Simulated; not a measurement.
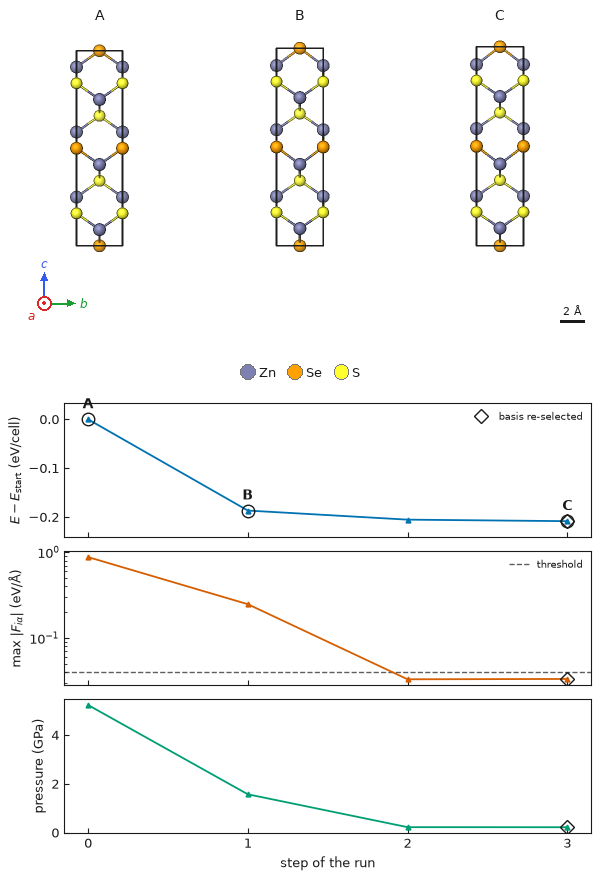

Frames of a relaxation of a crystal of Zn3SeS2 (a generated structure, set up in I-4m2) (coarse preliminary run), marked on the history of the run. The picture is a ball-and-stick view of the conventional cell (2 times the calculation's cell), seen along the a axis. Lengths and directions refer to the drawn axes.

Method: DFT PBE, scalar-relativistic, plane waves, PAW.

The input:
```yaml
crystal:
  lattice:
    - [-1.91643856, 1.91643856, 8.13076023]
    - [1.91643856, -1.91643856, 8.13076023]
    - [1.91643856, 1.91643856, -8.13076023]
  atoms:
    - { symbol: Zn, position: [0.58333333, 0.08333333, 0.5] }
    - { symbol: Zn, position: [0.25, 0.75, 0.5] }
    - { symbol: Zn, position: [0.91666667, 0.41666667, 0.5] }
    - { symbol: Se, position: [0.5, 0.5, 0.0] }
    - { symbol: S, position: [0.83333333, 0.83333333, 0.0] }
    - { symbol: S, position: [0.16666667, 0.16666667, 0.0] }
basis:
  ecutwfc: 420
kpoints:
  mp_grid: { grid: [6, 6, 6] }
hamiltonian:
  xc: pbe
scf:
  occupations: { method: gaussian, width: 0.1 }
  lower_state_search: "off"
output:
  forces: true
  stress: true
  eigenvalues: true
relax:
  adjacent_minimum: "off"
  f_tol: 0.04
  max_steps: 70
  cell: { stress_tol: 0.4 }
```

Launched with:
```bash
dft run input.yaml --threads 1 --pin off --max-ram 2560MiB --backend cpu --events-out ev --progress --plain --runs-dir out
```

> What happens along the run?

After 2 accepted moves (3 points after the start) the energy has fallen by 0.208 eV per cell of the calculation. The largest force component goes from 0.88 to 0.034 eV/Å. Pressure: 5.23 GPa at the start and 0.22 GPa at the end. At 1 point the geometry stayed and the basis and grid were re-selected for the new cell (energy shift of 3.1 meV per cell of the calculation at most each time). The largest moves relative to the cell, 0.096 Å, are those of Zn1 and Zn3. Zn3 goes along −c. By element the largest moves are Zn 0.096 Å, S 0.050 Å. Se stays in place. The drawn cell changes as follows: a = b 3.833 → 3.913 Å (+2.1 %), c 16.262 → 16.597 Å (+2.1 %); the volume changes by +6.4 %. Among the contacts that change: Zn1–Se4 2.347 → 2.452 Å, Zn1–S6 2.347 → 2.370 Å. Bond angles that change, for instance: Se4–Zn3–Se4 109.5° → 105.8°, Zn1–Se4–Zn1 109.5° → 105.8°. The space group stays I-4m2 (No. 119). Energy changes below include the shifts from bases selected anew. From step 0 to 1: Zn atoms move most (0.07 Å), volume +4.4 %, energy −0.187 eV per cell of the calculation. From step 1 to 3: Zn atoms move most (0.02 Å), volume +1.9 %, energy −21.7 meV per cell of the calculation.

The PBE cell relaxation behind this (6 atoms in its input) took 63 s (wall time) on one thread of Intel Xeon at 2.7 GHz, with a peak memory of 0.46 GiB. The host was shared with other jobs. The program was a development build.
